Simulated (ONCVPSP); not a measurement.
**Pseudopotential generation, with input and output: Zn**

Zinc (Zn, Z = 30), core [Ne], reference valence 3s2 3p6 3d10 4s2, valence charge 20. Computed at this level: ONCV potential, LDA (Perdew-Wang 92), scalar-relativistic, made with ONCVPSP 4.0.1.

## The input
```
# ATOM AND REFERENCE CONFIGURATION
# atsym  z   nc   nv     iexc    psfile
  Zn 30.00    3    4  -001012      upf
#
#   n    l    f
    1    0    2.00
    2    0    2.00
    2    1    6.00
    3    0    2.00
    3    1    6.00
    3    2   10.00
    4    0    2.00
#
# PSEUDOPOTENTIAL AND OPTIMIZATION
# lmax
    2
#
#   l,   rc,      ep,       ncon, nbas, qcut
    0    1.25    0.00    4    7    9.90
    1    1.00    0.00    5    8   12.60
    2    0.75    0.00    4    9   16.70
#
# LOCAL POTENTIAL
# lloc, lpopt,  rc(5),   dvloc0
    2    5    0.75    0.00
#
# VANDERBILT-KLEINMAN-BYLANDER PROJECTORs
# l, nproj, debl
    0    2    1.00
    1    2    2.80
    2    0    0.90
#
# MODEL CORE CHARGE
# icmod, fcfact, rcfact
    3    5.00    1.76
#
# LOG DERIVATIVE ANALYSIS
# epsh1, epsh2, depsh
   -6.00    5.00    0.04
#
# OUTPUT GRID
# rlmax, drl
    6.00    0.01
#
# TEST CONFIGURATIONS
# ncnf
    4
# nvcnf
#   n    l    f
    4
    3    0    2.00
    3    1    6.00
    3    2   10.00
    4    0    1.00
#
    4
    3    0    2.00
    3    1    6.00
    3    2   10.00
    4    0    0.00
#
    4
    3    0    2.00
    3    1    6.00
    3    2    9.00
    4    0    0.00
#
    5
    3    0    2.00
    3    1    6.00
    3    2   10.00
    4    0    0.00
    4    1    2.00
#
```

Hardware: 1 CPU thread, shared host.

Command:
```bash
oncvpsp.x < Zn.dat > Zn.out
```

## Log (extracts)
```
ONCVPSP  (Optimized Norm-Conservinng Vanderbilt PSeudopotential)
scalar-relativistic version 4.0.1

#   n    l    f        energy (Ha)
    1    0    2.00    -3.4938345E+02
    2    0    2.00    -4.2488552E+01
    2    1    6.00    -3.6876196E+01
    3    0    2.00    -4.7269578E+00
    3    1    6.00    -3.0598744E+00
    3    2   10.00    -3.8309772E-01
    4    0    2.00    -2.2856357E-01

Reference configufation results
  iterations    31
  all-electron total energy (Ha)   -1.79332020D+03

Begin loop to  construct optimized pseudo wave functions
and semi-local pseudopoentials for all angular momenta

Calculating optimized projector #   1

 for l=   0

    Fraction of norm inside rc  0.969664
    Optimizing pswf for qcut=   9.89 a_B^-1,  ecut=  48.89 Ha
    Residual kinetic energy error=  1.43D-06 Ha

    Energy error per electron        Cutoff
         Ha          eV             Ha
         0.01000     0.27211       13.56
         0.00100     0.02721       28.56
         0.00010     0.00272       37.82
         0.00001     0.00027       43.84

Calculating optimized projector #   2

 for l=   0

    Fraction of norm inside rc  0.051253
    Optimizing pswf for qcut=   9.89 a_B^-1,  ecut=  48.89 Ha
    Residual kinetic energy error=  3.69D-06 Ha

    Energy error per electron        Cutoff
         Ha          eV             Ha
         0.01000     0.27211       10.09
         0.00100     0.02721       25.01
         0.00010     0.00272       37.58
         0.00001     0.00027       45.56

WARNING wellstate: negative energy specified for n= 4 l=  1
WARNING scattering state with energy  0.25000000
WARNING will be used for the first projector

   Wellstate for l =  1  n =  4
     eigenvalue =   0.2500
     asymptotic potential =   0.7500
     half-point radius =  3.0460

Calculating optimized projector #   1

 for l=   1

    Fraction of norm inside rc  0.848768
    Optimizing pswf for qcut=  12.59 a_B^-1,  ecut=  79.23 Ha
    Residual kinetic energy error=  1.55D-05 Ha

    Energy error per electron        Cutoff
         Ha          eV             Ha
         0.01000     0.27211       38.93
         0.00100     0.02721       48.34
         0.00010     0.00272       56.23
         0.00001     0.00027      117.15

Calculating optimized projector #   2

 for l=   1

    Fraction of norm inside rc  0.038014
    Optimizing pswf for qcut=  12.59 a_B^-1,  ecut=  79.23 Ha
    Residual kinetic energy error=  3.22D-06 Ha

    Energy error per electron        Cutoff
         Ha          eV             Ha
         0.01000     0.27211       28.99
         0.00100     0.02721       40.19
         0.00010     0.00272       49.27
         0.00001     0.00027       58.06

Calculating optimized projector #   1

 for l=   2

    Fraction of norm inside rc  0.478406
    Optimizing pswf for qcut=  16.72 a_B^-1,  ecut= 139.77 Ha
    Residual kinetic energy error=  3.77D-04 Ha

    Energy error per electron        Cutoff
         Ha          eV             Ha
         0.01000     0.27211      110.50
         0.00100     0.02721      130.47
         0.00010     0.00272      338.85
         0.00001     0.00027      558.56

Construct Vanderbilt / Kleinmman-Bylander projectors

B matrix Hermiticity error, ll=   0
   1   2    5.5617E-04

  Orthonormal projector coefficients  3.3033E+01  4.0532E+00

B matrix Hermiticity error, ll=   1
   1   2    4.4869E-04

  Orthonormal projector coefficients -5.8569E+01  1.8173E+01

Model core correction analysis
  based on d2Exc/dn_idn_j

d2excae - all-electron derivatives

   -4.196986D-02   -3.942268D-02   -2.991800D-02   -2.082181D-03
   -3.942277D-02   -3.803384D-02   -2.934995D-02   -2.504474D-03
   -2.991824D-02   -2.935011D-02   -2.683260D-02   -6.405063D-03
   -2.082179D-03   -2.504428D-03   -6.403996D-03   -3.040389D-02

d2excps - pseudofunction derivatives with no core correction

   -4.895708D-02   -4.196619D-02   -3.419978D-02   -2.600863D-03
   -4.196652D-02   -4.045553D-02   -3.337135D-02   -2.627909D-03
   -3.420012D-02   -3.337150D-02   -2.967123D-02   -6.590311D-03
   -2.600973D-03   -2.627864D-03   -6.589248D-03   -3.043350D-02

rms 2nd derivative error    3.013858E-03

rmatch, rhocmatch    0.3244  111.0662

Teter function model core charge with specified parameters

d2excps - pseudofunction derivatives with core correction

   -3.490661D-02   -3.381738D-02   -2.755897D-02   -1.843335D-03
   -3.381733D-02   -3.441788D-02   -2.826360D-02   -2.220034D-03
   -2.755904D-02   -2.826371D-02   -2.526618D-02   -6.258741D-03
   -1.843319D-03   -2.219977D-03   -6.257671D-03   -3.039151D-02

rms 2nd derivative error    2.979815E-03

Pseudoatom total energy -228.540934

Diagnostic tests using Vanderbilt-Kleinman-Bylander pseudopotentials
  1 or more projectors used as specified by nproj input data

   l    rcore       rmatch      e in        delta e   norm test  slope test

   0   1.2538875   1.2919582  -4.7269578   0.0000079   1.0002493   1.0002214
   0   1.2538875   1.2919582  -0.2285636   0.0000053   1.0000412   1.0000327

   1   1.0049241   1.0354358  -3.0598744   0.0004573   0.9998360   0.9999868
   1   1.0049241   1.0354358   0.2500000   0.0008164   1.0009941   1.0009941

   2   0.7541022   0.7769984  -0.3830977   0.0000281   1.0000117   0.9999900

 Testing for bound ghosts
   n   l    E NL Schr. Eq   E Basis Diag.   E Cutoff

   1   0       -4.726950       -4.725132    121.20
   2   0       -0.228558       -0.098246    121.20

       1                      -15.880953    300.31  WARNING - GHOST(-)
   2   1       -3.059417       -3.059039    300.31

 Testing for highly-localized positive-energy ghosts
       l    <radius>/rc     E Basis Diag.   E Cutoff

       0        0.606574        8.781910    121.20  WARNING - GHOST(+)

Test configuration 0

   n   l     f        eae           eps        diff
   1   0  2.0000 -349.38344836
   2   0  2.0000  -42.48855167
   2   1  6.0000  -36.87619621
   3   0  2.0000   -4.72695777   -4.72694989    7.87D-06
   3   1  6.0000   -3.05987436   -3.05941704    4.57D-04
   3   2 10.0000   -0.38309772   -0.38306965    2.81D-05
   4   0  2.0000   -0.22856357   -0.22855826    5.31D-06

    Total energies and differences
      AE_ref= -1.79332020D+03  AE_tst= -1.79332020D+03  dif=  0.00D+00
      PS_ref= -2.28540934D+02  PS_tst= -2.28540934D+02  dif= -3.69D-13
      PSP excitation error=  3.69D-13

Test configuration 1

   n   l     f        eae           eps        diff
   1   0  2.0000 -349.74329990
   2   0  2.0000  -42.84098997
   2   1  6.0000  -37.22927650
   3   0  2.0000   -5.08534615   -5.08492609    4.20D-04
   3   1  6.0000   -3.41867902   -3.41796792    7.11D-04
   3   2 10.0000   -0.73944773   -0.73947141   -2.37D-05
   4   0  1.0000   -0.52704220   -0.52700105    4.11D-05

    Total energies and differences
      AE_ref= -1.79332020D+03  AE_tst= -1.79294594D+03  dif=  3.74D-01
      PS_ref= -2.28540934D+02  PS_tst= -2.28166656D+02  dif=  3.74D-01
      PSP excitation error= -1.74D-05

Test configuration 2

   n   l     f        eae           eps        diff
   1   0  2.0000 -350.15965261
   2   0  2.0000  -43.24567287
   2   1  6.0000  -37.63496647
   3   0  2.0000   -5.49784886   -5.49696257    8.86D-04
   3   1  6.0000   -3.83154102   -3.83048110    1.06D-03
   3   2 10.0000   -1.14754769   -1.14768078   -1.33D-04

    Total energies and differences
      AE_ref= -1.79332020D+03  AE_tst= -1.79225640D+03  dif=  1.06D+00
      PS_ref= -2.28540934D+02  PS_tst= -2.27477130D+02  dif=  1.06D+00
      PSP excitation error= -9.75D-06

Test configuration 3

   n   l     f        eae           eps        diff
   1   0  2.0000 -350.95085343
   2   0  2.0000  -44.05598746
   2   1  6.0000  -38.44329556
   3   0  2.0000   -6.26701871   -6.27042387   -3.41D-03
   3   1  6.0000   -4.59331638   -4.59391351   -5.97D-04
   3   2  9.0000   -1.87682394   -1.87748015   -6.56D-04

    Total energies and differences
      AE_ref= -1.79332020D+03  AE_tst= -1.79075350D+03  dif=  2.57D+00
      PS_ref= -2.28540934D+02  PS_tst= -2.25973695D+02  dif=  2.57D+00
      PSP excitation error= -5.37D-04

Test configuration 4

   n   l     f        eae           eps        diff
   1   0  2.0000 -349.53295310
   2   0  2.0000  -42.63014051
   2   1  6.0000  -37.01820883
   3   0  2.0000   -4.87643510   -4.87639223    4.29D-05
   3   1  6.0000   -3.20960057   -3.20896770    6.33D-04
   3   2 10.0000   -0.52911578   -0.52922864   -1.13D-04
   4   1  2.0000   -0.11004486   -0.11002780    1.71D-05

    Total energies and differences
      AE_ref= -1.79332020D+03  AE_tst= -1.79292501D+03  dif=  3.95D-01
      PS_ref= -2.28540934D+02  PS_tst= -2.28145689D+02  dif=  3.95D-01
      PSP excitation error= -6.01D-05
```

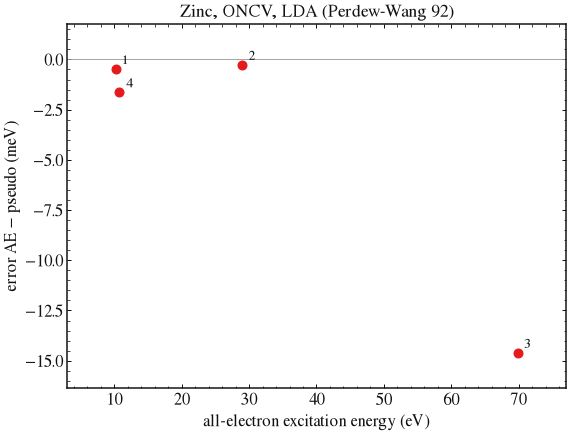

Fig. 1: Errors, all-electron minus pseudo, of the energies of valence configurations relative to the unpolarised reference 3s2 3p6 3d10 4s2. Points: 1 = 3s2 3p6 3d10 4s1; 2 = 3s2 3p6 3d10 4s0; 3 = 3s2 3p6 3d9 4s0; 4 = 3s2 3p6 3d10 4s0 4p2.

- Worst configuration: 3s2 3p6 3d9 4s0 (charge +3): the error is -15 meV on an all-electron energy of +69.84 eV relative to the reference, or 0.021 %.
- Errors in meV: 3s2 3p6 3d10 4s1: -0.5; 3s2 3p6 3d10 4s0: -0.3; 3s2 3p6 3d9 4s0: -15; 3s2 3p6 3d10 4s0 4p2: -1.6. The potential isn't sound: its ghost test gives GHOST(-) flagged for p at -432.1 eV; GHOST(+) flagged for s at 239.0 eV.

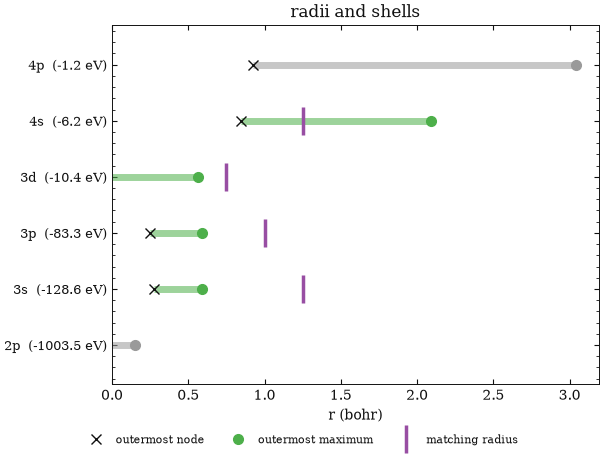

Fig. 2: Outer shells of the all-electron reference atom: each bar runs from the outermost node (or the nucleus) to the outermost maximum of u(r); the tick is the radius chosen for the pseudo-wave. Shells without a tick have no pseudo-wave of their own. Levels, nodes and maxima are from ld1.x, scalar-relativistic.

- Radii against the shells: 3s: 1.25 bohr, outside the maximum; 3p: 1.00 bohr, outside the maximum; 3d: 0.75 bohr, outside the maximum; 4s: 1.25 bohr, between node and maximum.

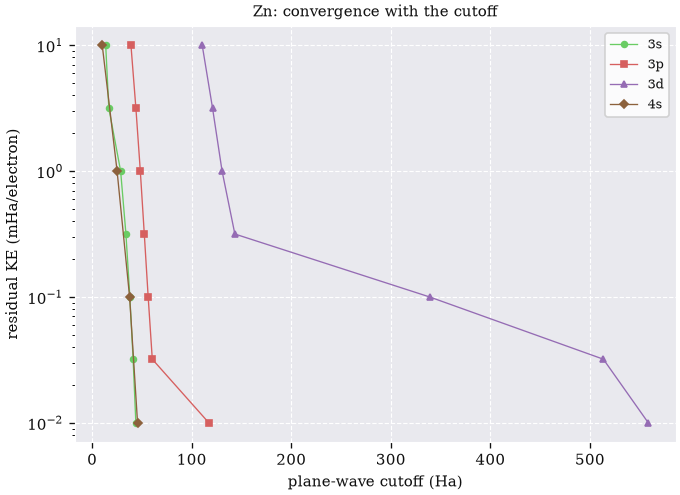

Fig. 3: Residual kinetic energy of the pseudo-waves (the first of each channel, and further valence shells) beyond the plane-wave cutoff, as the generator prints it.

- Cutoffs for the occupied states: 130 Ha for 1 mHa and 339 Ha for 0.1 mHa per electron. The first is set by 3d.
- Hardest wave at 1 mHa per electron: 3d, with rc = 0.75 bohr and qcut = 16.7 1/bohr. The optimisation minimises, but can't always remove, the kinetic energy above qcut²/2 = 139.4 Ha, and a larger rc would as a rule soften the wave at some cost in transferability.
- Cutoffs for 1 mHa per electron: 3d: 130 Ha; 3p: 48 Ha; 3s: 29 Ha; 4s: 25 Ha.

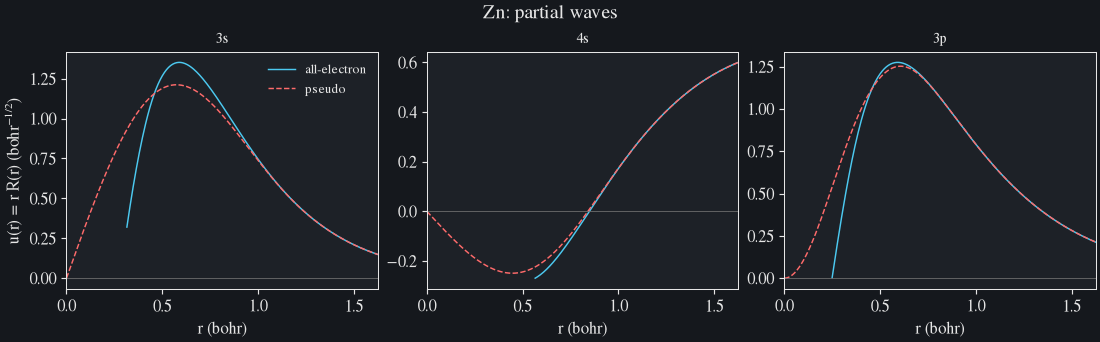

Fig. 4: All-electron valence functions (solid) with their pseudo partners (dashed). The innermost oscillations of some all-electron curves aren't drawn. Reference configuration 3s2 3p6 3d10 4s2.

- Matching radii: 3s at 1.25 bohr; 4s at 1.25 bohr; 3p at 1.00 bohr. The curves merge smoothly, so the plot gives these only roughly.
- Nodes of the pseudo-waves: 3s has no node; 4s has a node at about 0.8 bohr; 3p has no node. A node in 4s is expected, since a lower shell of the same l is also in the valence and the two must stay orthogonal.

## Key numbers

- outcome: generated, with a ghost state
- cutoffs needed: 130 Ha and 339 Ha (the cutoffs at which the residual kinetic energy of the hardest occupied pseudo-wave falls to 1 and 0.1 mHa per electron)
- ghost test: GHOST(-) flagged for p at -432.1 eV; GHOST(+) flagged for s at 239.0 eV
- largest excitation error: -15 meV (all-electron minus pseudo) for 3s2 3p6 3d9 4s0, out of 4 test configurations
- rms error of d²Exc/dni dnj: 3.01 mHa without and 2.98 mHa with the model core
- range over which the phases arctan(r R′/R) at the test radius agree within 0.05 rad (a looser test near the poles than one of phase shifts): s: over the whole range computed; p: over the whole range computed; d: over the whole range computed; f: not judged, local potential alone
- wall time: 5.1 s

## Remarks

The potential has a bound ghost state, so it can't be used as it stands. Warnings of the program, in the generation or the tests: wellstate: negative energy specified for n= 4 l= 1.
